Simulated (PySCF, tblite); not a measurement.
# C4H5N: Lewis adducts, NMR shifts, part 3 of 4

tblite 0.8.0 and PySCF 2.14.0. Atoms count from 0.

## Step 16: Optimising the geometry with GFN2-xTB

This step treats C5H8N−, `C#CC[N-]CC`.

Job settings and geometry (Å):

```
{"job": {"kind": "relax", "xc": "GFN2-xTB", "basis": "xTB"}, "charge": -1, "multiplicity": 1}
C      2.356000    -0.312900    -1.022500
C      1.295000    -0.435000    -0.403100
C      0.089400    -0.591500     0.403000
N     -1.105100    -0.116200    -0.374400
C     -1.774700     0.826600     0.162000
H      3.240300    -0.194200    -1.596100
H      0.192100    -0.044700     1.368900
H     -0.067400    -1.653300     0.642600
H     -2.661200     1.195400    -0.382400
H     -1.517000     1.333000     1.120600
C     -1.100500     1.803200    -0.823900
H     -0.450400     2.653100    -0.398600
H     -0.357700     1.408700    -1.579800
H     -1.732400     2.438000    -1.539400
```

What it wrote:

```text
step      E/eV     max force
  0    -479.28060   12.742
  1    -481.30608    6.681
  2    -481.56533    9.845
  3    -482.50749    2.429
  4    -482.75073    1.959
  5    -482.84644    1.041
  6    -482.92620    0.630
  7    -482.95482    0.507
  8    -482.98550    0.498
  9    -483.00734    0.462
 10    -483.01799    0.235
 11    -483.02246    0.201
 12    -483.02669    0.165
 13    -483.03110    0.227
 14    -483.03544    0.219
 15    -483.03861    0.154
 16    -483.04074    0.143
 17    -483.04262    0.181
 18    -483.04503    0.180
 19    -483.04739    0.124
 20    -483.04956    0.107
 21    -483.05206    0.189
 22    -483.05521    0.260
 23    -483.05889    0.240
 24    -483.06291    0.194
 25    -483.06694    0.173
 26    -483.07072    0.216
 27    -483.07353    0.181
 28    -483.07487    0.092
 29    -483.07558    0.082
 30    -483.07624    0.081
 31    -483.07690    0.088
 32    -483.07753    0.095
 33    -483.07813    0.107
 34    -483.07884    0.107
 35    -483.07985    0.130
 36    -483.08139    0.134
 37    -483.08359    0.119
 38    -483.08622    0.139
 39    -483.09024    0.220
 40    -483.09508    0.276
 41    -483.10102    0.262
 42    -483.10707    0.225
 43    -483.11217    0.185
 44    -483.11444    0.274
 45    -483.11939    0.211
 46    -483.12221    0.146
 47    -483.12577    0.193
 48    -483.12740    0.151
 49    -483.13160    0.106
 50    -483.13328    0.110
 51    -483.13481    0.161
 52    -483.13650    0.130
 53    -483.13841    0.172
 54    -483.14067    0.166
 55    -483.14234    0.210
 56    -483.14540    0.120
 57    -483.14742    0.103
 58    -483.14893    0.096
 59    -483.15021    0.133
 60    -483.15168    0.135
 61    -483.15318    0.095
 62    -483.15445    0.090
 63    -483.15573    0.107
 64    -483.15718    0.196
 65    -483.15886    0.170
 66    -483.16042    0.109
 67    -483.16177    0.072
 68    -483.16239    0.081
 69    -483.16441    0.211
 70    -483.16688    0.298
 71    -483.16999    0.276
 72    -483.17221    0.166
 73    -483.17337    0.069
 74    -483.17382    0.055
 75    -483.17420    0.094
 76    -483.17469    0.077
 77    -483.17522    0.044
 78    -483.17542    0.035
 79    -483.17560    0.043
 80    -483.17579    0.049
 81    -483.17595    0.038
 82    -483.17605    0.025
 83    -483.17615    0.023
 84    -483.17623    0.032
 85    -483.17630    0.024
 86    -483.17635    0.021
 87    -483.17641    0.020
 88    -483.17646    0.018
 89    -483.17651    0.028
 90    -483.17655    0.015
 91    -483.17659    0.016
 92    -483.17664    0.016
 93    -483.17669    0.019
 94    -483.17673    0.018
 95    -483.17676    0.014
 96    -483.17678    0.012
 97    -483.17681    0.014
 98    -483.17684    0.016
 99    -483.17688    0.024
100    -483.17695    0.029
101    -483.17704    0.025
102    -483.17713    0.025
103    -483.17724    0.030
104    -483.17741    0.043
105    -483.17765    0.051
106    -483.17789    0.037
107    -483.17803    0.023
108    -483.17810    0.025
109    -483.17817    0.023
110    -483.17826    0.033
111    -483.17840    0.027
112    -483.17848    0.018
113    -483.17851    0.013
114    -483.17852    0.005
```

Step by step: (not every step is listed)

```
step  energy from step 0 (eV)  largest force (eV/Å)
   0                   0.0000               12.7416
   1                  -2.0255                6.6814
   2                  -2.2847                9.8449
   3                  -3.2269                2.4286
   4                  -3.4701                1.9586
   5                  -3.5658                1.0408
   6                  -3.6456                0.6303
   7                  -3.6742                0.5069
   8                  -3.7049                0.4981
  18                  -3.7644                0.1797
  28                  -3.7943                0.0920
  38                  -3.8056                0.1394
  48                  -3.8468                0.1507
  58                  -3.8683                0.0960
  68                  -3.8818                0.0806
  78                  -3.8948                0.0351
  88                  -3.8959                0.0181
  98                  -3.8962                0.0158
 108                  -3.8975                0.0253
 109                  -3.8976                0.0232
 110                  -3.8977                0.0328
 111                  -3.8978                0.0268
 112                  -3.8979                0.0182
 113                  -3.8979                0.0127
 114                  -3.8979                0.0054
```

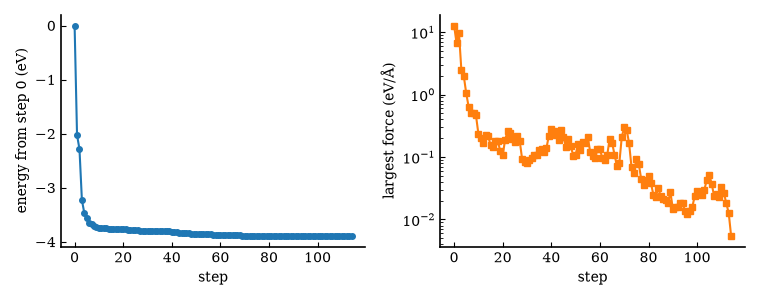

Energy and largest force along the relaxation.

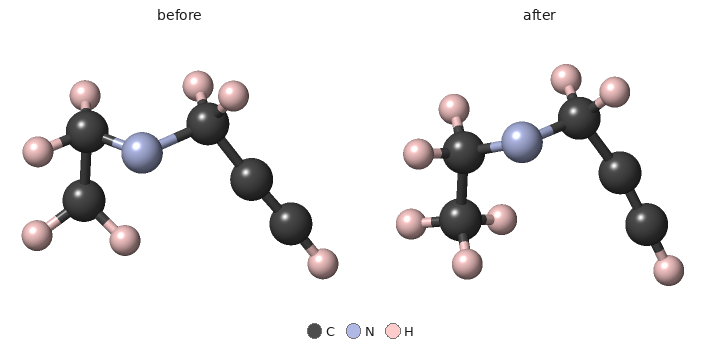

Before and after, at one scale.

Close pairs (by a distance rule), those that changed most:

| bond | before (Å) | after (Å) | change (Å) |
| --- | --- | --- | --- |
| N3–C4 | 1.275 | 1.401 | +0.126 |
| C2–N3 | 1.502 | 1.406 | -0.097 |
| C10–H11 | 1.151 | 1.088 | -0.064 |
| C10–H13 | 1.146 | 1.095 | -0.052 |
| C10–H12 | 1.131 | 1.089 | -0.042 |
| C0–C1 | 1.235 | 1.205 | -0.030 |
| C4–H9 | 1.114 | 1.142 | +0.027 |
| C2–H6 | 1.115 | 1.140 | +0.025 |

The final coordinates are the input of the step that follows.

## Step 17: Vibrational analysis with GFN2-xTB

Job settings and geometry (Å):

```
{"job": {"kind": "ir", "xc": "GFN2-xTB", "basis": "xTB"}, "charge": -1, "multiplicity": 1}
C      2.146252    -0.063743    -0.927858
C      1.266184    -0.341822    -0.153913
C      0.015266    -0.669374     0.572187
N     -1.159027    -0.451277    -0.168949
C     -1.611184     0.873708    -0.127282
H      2.897994     0.195179    -1.621745
H      0.058660    -0.092281     1.554016
H      0.082803    -1.746135     0.829527
H     -2.675535     0.875837    -0.429702
H     -1.571184     1.333641     0.916842
C     -0.892831     1.916637    -1.048461
H      0.148848     2.015780    -0.751306
H     -0.922141     1.568132    -2.079322
H     -1.377715     2.896033    -0.987207
```

What it wrote:

```text
mode    cm-1     km/mol
  1      76.6      1.39
  2     106.3      0.99
  3     175.1     23.15
  4     207.3      1.99
  5     253.6      0.31
  6     376.9      4.19
  7     399.1     14.29
  8     468.6     53.66
  9     579.1     12.86
 10     598.4     43.64
 11     808.3      9.11
 12     834.9     46.43
 13     845.4     29.74
 14     937.1     56.69
 15     986.3     33.99
 16    1015.7     48.04
 17    1130.5     45.27
 18    1148.8    320.47
 19    1238.9      9.59
 20    1306.9      6.33
 21    1315.8     22.63
 22    1346.8     56.05
 23    1363.1     34.73
 24    1419.3     18.89
 25    1463.0     39.30
 26    1501.7      3.05
 27    1518.6      1.41
 28    2193.4    144.10
 29    2283.7     43.00
 30    2343.4    850.55
 31    2718.2    267.37
 32    2768.7    271.61
 33    2913.8    196.30
 34    3008.4     86.47
 35    3023.6     42.60
 36    3276.6     56.53
ZPE 286.815  H(298)-E 309.357  G(298)-E 205.348 kJ/mol  S 348.85 J/(mol K)
```

The strongest bands and the atoms that carry them (share of the mass-weighted mode):

| cm⁻¹ | km/mol | atoms |
| --- | --- | --- |
| 937 | 56.7 | C4 35 %, C2 20 %, C10 11 % |
| 1149 | 320.5 | N3 42 %, C4 25 %, C2 14 % |
| 2193 | 144.1 | C1 54 %, C0 34 % |
| 2343 | 850.5 | H6 51 %, H9 44 % |
| 2718 | 267.4 | H7 93 % |
| 2769 | 271.6 | H8 93 % |
| 2914 | 196.3 | H13 93 % |
| 3008 | 86.5 | H12 88 % |

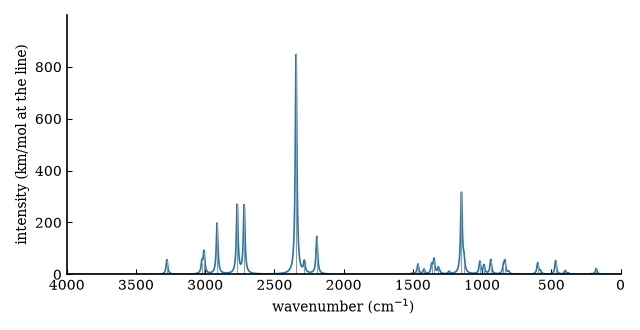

The infrared spectrum from these modes, unscaled. Lines are broadened to a width of 14 cm⁻¹ (Lorentzian).

## Step 18: Optimising the geometry at BP86-D3(BJ)/def2-SVP

This step treats C₅H₈N−, `C#CC[N-]CC`.

Settings changed since step 17:

```diff
@@ -1,2 +1,2 @@
-{"job": {"kind": "ir", "xc": "GFN2-xTB", "basis": "xTB"}, "charge": -1, "multiplicity": 1}
+{"job": {"xc": "BP86", "basis": "def2-SVP", "d3": "d3bj", "grid": 1, "kind": "geom"}, "charge": -1, "multiplicity": 1}
 C      2.146252    -0.063743    -0.927858
```

What it wrote:

```text
step   0  E = -249.80021035  max force = 0.034944
step   1  E = -249.80611045  max force = 0.006228
step   2  E = -249.80627877  max force = 0.000778
step   3  E = -249.80632292  max force = 0.001315
step   4  E = -249.80633658  max force = 0.000830
step   5  E = -249.80633771  max force = 0.000185
optimisation converged
```

Run time: 69 s. Hardware: 1 thread of Arm Neoverse N1, shared host; peak memory 0.49 GiB.

Relaxation path:

| step | energy from step 0 (eV) | largest force component (eV/Å) |
| --- | --- | --- |
| 0 | 0.0000 | 1.7969 |
| 1 | -0.1605 | 0.3203 |
| 2 | -0.1651 | 0.0400 |
| 3 | -0.1663 | 0.0676 |
| 4 | -0.1667 | 0.0427 |
| 5 | -0.1667 | 0.0095 |

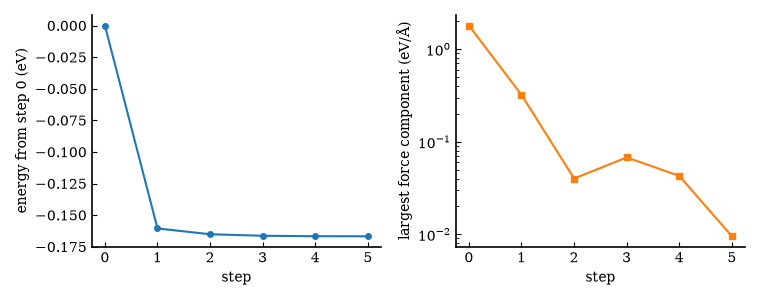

Energy and force, step by step.

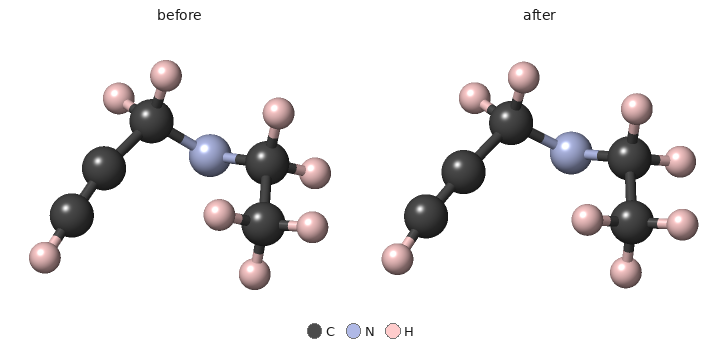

The geometry before (left) and after (right).

Close pairs (by a distance rule), those that changed most:

| bond | before (Å) | after (Å) | change (Å) |
| --- | --- | --- | --- |
| C0–C1 | 1.205 | 1.235 | +0.031 |
| C1–C2 | 1.483 | 1.509 | +0.026 |
| C10–H13 | 1.095 | 1.121 | +0.026 |
| C0–H5 | 1.055 | 1.081 | +0.026 |
| C10–H12 | 1.089 | 1.114 | +0.025 |
| C10–H11 | 1.088 | 1.111 | +0.024 |
| C4–H8 | 1.106 | 1.129 | +0.023 |
| C2–H7 | 1.109 | 1.129 | +0.020 |

The next job starts from the end point, and lists it.

| at the end point | value |
| --- | --- |
| point group (found at 0.08 Å tolerance) | C1 |
| rotational constants (GHz, main isotopes) | 5.639, 2.485, 1.855 |

## Step 19: Harmonic vibrations (C5H8N−): BP86-D3(BJ)/def2-SVP

Job settings and geometry (Å):

```
{"job": {"xc": "BP86", "basis": "def2-SVP", "d3": "d3bj", "grid": 2, "kind": "hessian"}, "charge": -1, "multiplicity": 1}
C      2.307147    -0.068663    -0.950737
C      1.330842    -0.316222    -0.235788
C      0.071895    -0.653627     0.525424
N     -1.161117    -0.478465    -0.146115
C     -1.637552     0.851569    -0.061896
H      3.089004     0.177380    -1.655889
H      0.164428    -0.065000     1.515261
H      0.220639    -1.730634     0.831143
H     -2.753074     0.867006    -0.235198
H     -1.499819     1.323348     0.984045
C     -1.048164     1.908619    -1.052192
H      0.037487     2.062309    -0.870994
H     -1.152163     1.534589    -2.095923
H     -1.558686     2.903466    -0.974564
```

What it wrote:

```text
coarse grid: 11456 points
cycle   1  E = -249.5624797517  dE =  3.560e-01  |g| = 8.020e-01  |ddm| = 3.986e+00
cycle   2  E = -246.1802188021  dE =  3.382e+00  |g| = 2.843e+00  |ddm| = 2.335e+01
cycle   3  E = -249.6330836970  dE = -3.453e+00  |g| = 6.306e-01  |ddm| = 2.299e+01
cycle   4  E = -249.7215836431  dE = -8.850e-02  |g| = 3.783e-01  |ddm| = 1.081e+00
cycle   5  E = -249.7367543605  dE = -1.517e-02  |g| = 2.908e-01  |ddm| = 6.415e-01
cycle   6  E = -249.7581036010  dE = -2.135e-02  |g| = 4.275e-02  |ddm| = 3.867e-01
cycle   7  E = -249.7585648104  dE = -4.612e-04  |g| = 1.613e-02  |ddm| = 7.204e-02
cycle   8  E = -249.7586358335  dE = -7.102e-05  |g| = 2.340e-03  |ddm| = 3.187e-02
cycle   9  E = -249.7586371692  dE = -1.336e-06  |g| = 8.747e-04  |ddm| = 4.543e-03
final grid: 110008 points
cycle  10  E = -249.8063393864  dE = -2.795e-05  |g| = 2.879e-03  |ddm| = 3.727e-02
cycle  11  E = -249.8063303136  dE =  9.073e-06  |g| = 6.288e-03  |ddm| = 1.980e-02
cycle  12  E = -249.8063408711  dE = -1.056e-05  |g| = 1.823e-03  |ddm| = 1.591e-02
cycle  13  E = -249.8063417322  dE = -8.611e-07  |g| = 4.184e-04  |ddm| = 2.758e-03
cycle  14  E = -249.8063417820  dE = -4.979e-08  |g| = 2.710e-04  |ddm| = 8.398e-04
cycle  15  E = -249.8063418001  dE = -1.814e-08  |g| = 4.947e-05  |ddm| = 4.126e-04
cycle  16  E = -249.8063418007  dE = -5.652e-10  |g| = 1.287e-05  |ddm| = 1.107e-04
cycle  17  E = -249.8063418007  dE = -4.673e-11  |g| = 3.419e-06  |ddm| = 2.902e-05
converged SCF energy = -249.8063418007

mode    cm-1
  1      91.3
  2     105.3
  3     205.4
  4     243.6
  5     315.8
  6     397.0
  7     404.5
  8     487.6
  9     529.1
 10     552.2
 11     766.2
 12     787.8
 13     802.2
 14     946.5
 15     954.6
 16    1024.9
 17    1102.6
 18    1192.9
 19    1225.6
 20    1257.8
 21    1286.6
 22    1303.1
 23    1312.1
 24    1317.2
 25    1354.0
 26    1390.0
 27    1421.6
 28    2049.1
 29    2454.5
 30    2495.0
 31    2744.4
 32    2758.8
 33    2857.5
 34    2973.1
 35    3020.2
 36    3371.0
ZPE 284.121  H(298)-E 306.315  G(298)-E 203.190 kJ/mol  S 345.88 J/(mol K)
```

Run time: 5.2 min. Hardware: 1 thread of Arm Neoverse N1, shared host; peak memory 1.8 GiB.

Zero-point energy 284.12 kJ/mol (xTB gave 286.81).

## Step 20: Single point (C5H8N−): wB97X-D3(BJ)/ma-def2-SVP

Geometry: BP86-D3(BJ)/def2-SVP.

Settings changed since step 19:

```diff
@@ -1,2 +1,2 @@
-{"job": {"xc": "BP86", "basis": "def2-SVP", "d3": "d3bj", "grid": 2, "kind": "hessian"}, "charge": -1, "multiplicity": 1}
+{"job": {"kind": "sp", "xc": "wB97X", "basis": "ma-def2-SVP", "d3": "d3bj", "grid": 2}, "charge": -1, "multiplicity": 1}
 C      2.307147    -0.068663    -0.950737
```

What it wrote:

```text
coarse grid: 11456 points
cycle   1  E = -249.7963800576  dE =  5.123e-01  |g| = 6.084e-01  |ddm| = 4.487e+00
cycle   2  E = -249.7808271403  dE =  1.555e-02  |g| = 7.189e-01  |ddm| = 1.013e+01
cycle   3  E = -249.9006728876  dE = -1.198e-01  |g| = 7.003e-02  |ddm| = 7.114e+00
cycle   4  E = -249.9019064937  dE = -1.234e-03  |g| = 2.959e-02  |ddm| = 2.127e-01
cycle   5  E = -249.9021542480  dE = -2.478e-04  |g| = 1.050e-02  |ddm| = 1.418e-01
cycle   6  E = -249.9021849082  dE = -3.066e-05  |g| = 4.382e-03  |ddm| = 4.049e-02
cycle   7  E = -249.9021916112  dE = -6.703e-06  |g| = 8.489e-04  |ddm| = 2.978e-02
final grid: 110008 points
cycle   8  E = -249.9284276277  dE = -1.080e-05  |g| = 1.583e-03  |ddm| = 5.352e-02
cycle   9  E = -249.9284280274  dE = -3.997e-07  |g| = 1.332e-03  |ddm| = 1.274e-02
cycle  10  E = -249.9284284760  dE = -4.486e-07  |g| = 2.994e-04  |ddm| = 3.834e-03
cycle  11  E = -249.9284285059  dE = -2.982e-08  |g| = 1.757e-04  |ddm| = 2.704e-03
cycle  12  E = -249.9284285181  dE = -1.222e-08  |g| = 3.358e-05  |ddm| = 1.211e-03
cycle  13  E = -249.9284285196  dE = -1.524e-09  |g| = 2.066e-05  |ddm| = 6.443e-04
converged SCF energy = -249.9284285196
```

Run time: 14 s. Hardware: 1 thread of Arm Neoverse N1, shared host; peak memory 0.61 GiB.

## Step 21: Single point (CH₃−): wB97X-D3(BJ)/ma-def2-SVP

Geometry: BP86-D3(BJ)/def2-SVP.

Job settings and geometry (Å):

```
{"job": {"kind": "sp", "xc": "wB97X", "basis": "ma-def2-SVP", "d3": "d3bj", "grid": 2}, "charge": -1, "multiplicity": 1}
C     -0.001590     0.006928     0.413996
H      0.625869     0.789533    -0.152257
H      0.380713    -0.929469    -0.136546
H     -0.984903     0.141893    -0.170756
```

What it wrote:

```text
coarse grid: 2952 points
cycle   1  E = -39.7525687680  dE = -2.366e-01  |g| = 4.129e-01  |ddm| = 1.523e+00
cycle   2  E = -39.7724932101  dE = -1.992e-02  |g| = 4.039e-01  |ddm| = 9.399e-01
cycle   3  E = -39.8200495841  dE = -4.756e-02  |g| = 2.147e-02  |ddm| = 3.576e-01
cycle   4  E = -39.8203888292  dE = -3.392e-04  |g| = 9.285e-03  |ddm| = 6.462e-02
cycle   5  E = -39.8204673464  dE = -7.852e-05  |g| = 2.040e-03  |ddm| = 3.884e-02
cycle   6  E = -39.8204753765  dE = -8.030e-06  |g| = 5.891e-04  |ddm| = 1.416e-02
final grid: 27328 points
cycle   7  E = -39.8250874669  dE = -1.838e-06  |g| = 8.640e-04  |ddm| = 5.373e-03
cycle   8  E = -39.8250877673  dE = -3.004e-07  |g| = 7.763e-04  |ddm| = 2.833e-03
cycle   9  E = -39.8250879777  dE = -2.104e-07  |g| = 1.528e-04  |ddm| = 9.147e-04
cycle  10  E = -39.8250880542  dE = -7.650e-08  |g| = 5.147e-05  |ddm| = 1.706e-03
cycle  11  E = -39.8250880640  dE = -9.779e-09  |g| = 6.740e-06  |ddm| = 7.708e-04
converged SCF energy = -39.8250880640
```

Wall time 0.47 s (1 thread of Arm Neoverse N1, shared host); peak memory 0.46 GiB.

## Step 22: Single point (C5H8N−): wB97X-D3(BJ)/ma-def2-SVP in dichloromethane

Geometry: BP86-D3(BJ)/def2-SVP.

Job settings and geometry (Å):

```
{"job": {"kind": "sp", "xc": "wB97X", "basis": "ma-def2-SVP", "d3": "d3bj", "grid": 2, "solvent": "dichloromethane"}, "charge": -1, "multiplicity": 1}
C      2.307147    -0.068663    -0.950737
C      1.330842    -0.316222    -0.235788
C      0.071895    -0.653627     0.525424
N     -1.161117    -0.478465    -0.146115
C     -1.637552     0.851569    -0.061896
H      3.089004     0.177380    -1.655889
H      0.164428    -0.065000     1.515261
H      0.220639    -1.730634     0.831143
H     -2.753074     0.867006    -0.235198
H     -1.499819     1.323348     0.984045
C     -1.048164     1.908619    -1.052192
H      0.037487     2.062309    -0.870994
H     -1.152163     1.534589    -2.095923
H     -1.558686     2.903466    -0.974564
```

What it wrote:

```text
final grid: 110008 points
cycle   1  E = -250.0150964421  dE = -3.834e-03  |g| = 5.431e-02  |ddm| = 1.943e+00
cycle   2  E = -250.0153778743  dE = -2.814e-04  |g| = 5.626e-02  |ddm| = 3.143e-01
cycle   3  E = -250.0161653465  dE = -7.875e-04  |g| = 7.660e-03  |ddm| = 1.046e-01
cycle   4  E = -250.0162221161  dE = -5.677e-05  |g| = 3.711e-03  |ddm| = 1.049e-01
cycle   5  E = -250.0162322900  dE = -1.017e-05  |g| = 1.479e-03  |ddm| = 5.394e-02
cycle   6  E = -250.0162336656  dE = -1.376e-06  |g| = 5.613e-04  |ddm| = 2.127e-02
cycle   7  E = -250.0162339505  dE = -2.849e-07  |g| = 1.910e-04  |ddm| = 1.305e-02
cycle   8  E = -250.0162339971  dE = -4.659e-08  |g| = 6.910e-05  |ddm| = 4.798e-03
cycle   9  E = -250.0162340025  dE = -5.429e-09  |g| = 2.449e-05  |ddm| = 1.098e-03
converged SCF energy = -250.0162340025
```

Wall time 16 s (1 thread of Arm Neoverse N1, shared host); peak memory 0.72 GiB.

## Step 23: Single point (CH3−): wB97X-D3(BJ)/ma-def2-SVP in dichloromethane

Geometry: BP86-D3(BJ)/def2-SVP.

Job settings and geometry (Å):

```
{"job": {"kind": "sp", "xc": "wB97X", "basis": "ma-def2-SVP", "d3": "d3bj", "grid": 2, "solvent": "dichloromethane"}, "charge": -1, "multiplicity": 1}
C     -0.001590     0.006928     0.413996
H      0.625869     0.789533    -0.152257
H      0.380713    -0.929469    -0.136546
H     -0.984903     0.141893    -0.170756
```

What it wrote:

```text
final grid: 27328 points
cycle   1  E = -39.9278238913  dE = -2.394e-03  |g| = 3.645e-02  |ddm| = 2.206e-01
cycle   2  E = -39.9281557917  dE = -3.319e-04  |g| = 2.590e-02  |ddm| = 8.069e-02
cycle   3  E = -39.9283851364  dE = -2.293e-04  |g| = 5.267e-03  |ddm| = 2.847e-02
cycle   4  E = -39.9284267497  dE = -4.161e-05  |g| = 1.354e-03  |ddm| = 2.982e-02
cycle   5  E = -39.9284316485  dE = -4.899e-06  |g| = 2.726e-04  |ddm| = 1.203e-02
cycle   6  E = -39.9284317953  dE = -1.468e-07  |g| = 4.567e-05  |ddm| = 2.300e-03
cycle   7  E = -39.9284317984  dE = -3.011e-09  |g| = 1.131e-05  |ddm| = 2.659e-04
converged SCF energy = -39.9284317984
```

Wall time 0.54 s (1 thread of Arm Neoverse N1, shared host); peak memory 0.38 GiB.

## Step 24: Lewis adducts: wB97X-D3(BJ)/ma-def2-SVP

This step combines the energies above: geometries from BP86-D3(BJ)/def2-SVP, zero-point and thermal terms from BP86-D3(BJ)/def2-SVP.

Job settings and geometry (Å):

```
{"job": {"kind": "la", "atoms": [4], "partners": ["H-", "CH3-"], "geom": {"xc": "BP86", "basis": "def2-SVP", "d3": "d3bj", "grid": 1}, "hess": 1, "level": {"xc": "wB97X", "basis": "ma-def2-SVP", "d3": "d3bj", "solvents": ["dichloromethane"]}}, "charge": 0, "multiplicity": 1}
C      2.339775    -0.306779    -1.017176
C      1.305753    -0.443626    -0.380099
C      0.071988    -0.583914     0.399846
N     -1.102573    -0.130820    -0.353763
C     -1.771508     0.830420     0.150633
H      3.251280    -0.192441    -1.587331
H      0.191657    -0.050495     1.379930
H     -0.078821    -1.662298     0.637529
H     -2.670220     1.202266    -0.381192
H     -1.507662     1.335689     1.115287
```

Output (the driver's rows laid out field by field):

```text
Lewis adducts, wB97X-D3(BJ)/ma-def2-SVP // BP86-D3(BJ)/def2-SVP

row 1
  formula                 C4H6N
  charge                  -1
  multiplicity            1
  smiles                  C#CC[N-]C
  kept                    yes
  pieces                  1
  point_group             C1
  partner                 H-
  start_atom              4
  bound_to                4 C 1.149
  nearest                 4 C 1.149
  parent_bonds_kept       yes
  electronic              155.18
  enthalpy                145.42
  free_energy             115.81
  solution                dichloromethane 67.53
  partner_charge          0.023

row 2
  formula                 C5H8N
  charge                  -1
  multiplicity            1
  smiles                  C#CC[N-]CC
  kept                    yes
  pieces                  1
  point_group             C1
  partner                 CH3-
  start_atom              4
  bound_to                4 C 1.564
  nearest                 4 C 1.564
  parent_bonds_kept       yes
  electronic              229.35
  enthalpy                217.43
  free_energy             170.89
  solution                dichloromethane 152.46
  partner_charge          -0.111
```

It took 13 min on 1 thread of Arm Neoverse N1, shared host; peak memory 0.38 GiB.

Some single points behind these values are not shown above.

Energy given off on binding (kJ/mol, gas phase, 298 K for the thermal columns):

| partner | nearest atom | electronic | enthalpy | free energy |
| --- | --- | --- | --- | --- |
| H- | C4, 1.15 Å | 155.2 | 145.4 | 115.8 |
| CH3- | C4, 1.56 Å | 229.3 | 217.4 | 170.9 |

Enthalpies in a continuum (kJ/mol, same sign): dichloromethane: H- 67.5, CH3- 152.5.

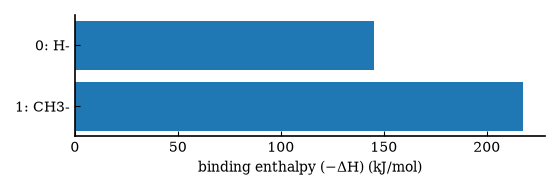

Energy given off on binding, as enthalpies.

[end of part 3 of 4]
